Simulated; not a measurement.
## Electronic structure of C₇H₁₇AlO (charge +1, doublet) in real space

The calculation's input:

```
crystal:
  periodic: [false, false, false]
  atoms:
    - {symbol: Al, position_ang: [0.415575, 0.904276, 0.437162]}
    - {symbol: C, position_ang: [2.383582, 0.550208, 0.797065]}
    - {symbol: C, position_ang: [2.763223, -0.912239, 0.803211]}
    - {symbol: H, position_ang: [2.551547, 1.082404, 1.758101]}
    - {symbol: H, position_ang: [2.839007, 1.141518, -0.029883]}
    - {symbol: H, position_ang: [3.860470, -0.989660, 1.000844]}
    - {symbol: H, position_ang: [2.265392, -1.489878, 1.607492]}
    - {symbol: H, position_ang: [2.579701, -1.412514, -0.167493]}
    - {symbol: C, position_ang: [-0.284946, 2.720095, 0.993937]}
    - {symbol: C, position_ang: [-1.723706, 2.972432, 0.598940]}
    - {symbol: H, position_ang: [0.456095, 3.402162, 0.519847]}
    - {symbol: H, position_ang: [-0.103784, 2.705215, 2.092279]}
    - {symbol: H, position_ang: [-2.009791, 3.993758, 0.951130]}
    - {symbol: H, position_ang: [-1.880793, 2.963398, -0.497968]}
    - {symbol: H, position_ang: [-2.437072, 2.267697, 1.070594]}
    - {symbol: O, position_ang: [-0.571171, -0.219902, -0.318230]}
    - {symbol: C, position_ang: [-1.266997, -1.285504, -0.940124]}
    - {symbol: C, position_ang: [-1.331139, -2.488320, -0.002864]}
    - {symbol: C, position_ang: [-0.653518, -1.586321, -2.305566]}
    - {symbol: H, position_ang: [-2.308498, -0.908679, -1.101148]}
    - {symbol: H, position_ang: [-0.313795, -2.896553, 0.173587]}
    - {symbol: H, position_ang: [-1.950274, -3.290826, -0.450987]}
    - {symbol: H, position_ang: [-1.782014, -2.213411, 0.971241]}
    - {symbol: H, position_ang: [-0.631903, -0.680915, -2.943004]}
    - {symbol: H, position_ang: [0.381973, -1.968325, -2.187503]}
    - {symbol: H, position_ang: [-1.247160, -2.360123, -2.830662]}
basis:
  gaussian: {orbitals: def2-TZVP, initial_orbitals: start.molden}
total_charge: 1
magnetization: {spin_polarized: true, initial_magnetization: 1}
hamiltonian: {xc: pbe0, dispersion: d4}
scf: {omitted_lower_state_checks: [starts]}
output: {orbitals: {seedname: orbitals}}
```

Launched as:

```sh
dft run in.yaml --threads 2 --pin off --events-out ev --progress --plain --max-ram 22528MiB --backend cuda --devices 0, --max-vram 18GiB
```

Geometry: PBE-D4/def2-SVP.

Theory: UKS PBE0-D4/def2-TZVP.

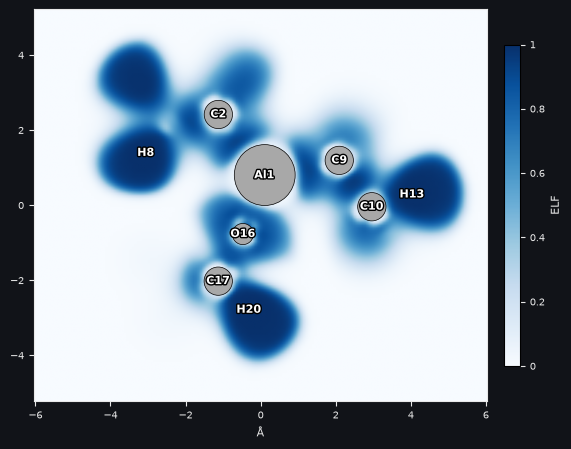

Figure 1. Electron localisation function on the plane of atoms C2, Al1 and O16. Grey discs cover the atomic cores.

What does the map show?

- Atoms in the plane: Al, C, H and O.
- C–O (1.42 Å): the ELF peaks at about 0.85 between the atoms (a shared but strongly polarised pair).
- C–C (1.51 Å): the ELF peaks at about 0.95 between the atoms; localised, covalent bonding.
- Al–O (1.68 Å): the ELF peaks at about 0.80 in the valence shell of O, 0.6 Å from its nucleus, and is about 0.35 at the midpoint.
- C–Al (2.02 Å): the ELF peaks at about 0.90 between the atoms (a shared but strongly polarised pair).
- C–H (1.12 Å): the ELF climbs to about 1 towards the hydrogen, as it does in any bond to H: a covalent bond by its length.

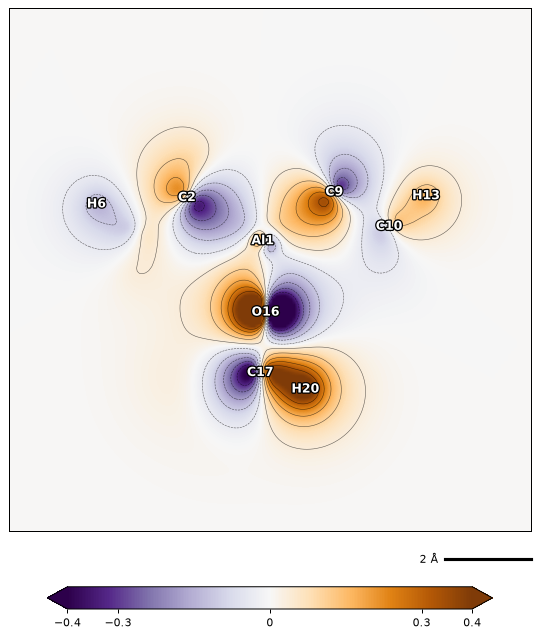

Figure 2. The HOMO (α) on the plane of atoms Al1, C9 and C10 (values in Å⁻³ᐟ²; the overall sign is arbitrary).

Where does this orbital lie, and at what energy?

By Hirshfeld shares it lies mainly on O16 (about 25 %), C17 (about 15 %), H20 (about 10 %), C2 (about 5 %), C9 (about 5 %) and C19 (about 5 %). Its energy is −11.88 eV.

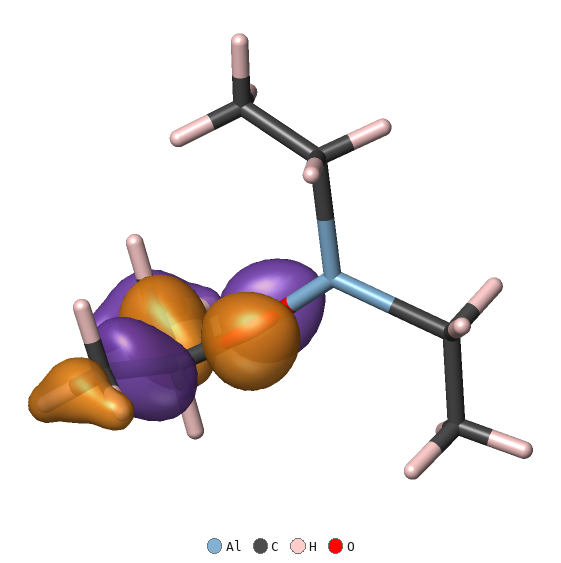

Figure 3. The HOMO−1 (α) at ±0.15 Å⁻³ᐟ² (orange and purple are the two phases), seen at a tilt.

What is the character of this orbital?

Its weight (Hirshfeld) is mainly on O16 (about 40 %), C17 (about 15 %), C18 (about 15 %) and C19 (about 15 %). Its energy is −12.24 eV.

The PBE0-D4/def2-TZVP single point behind this (26 atoms in its input) took 4.1 s of wall time on one NVIDIA H100 GPU, with 2 threads of AMD EPYC 7R13. The host and GPU were shared, and the program was a development build.
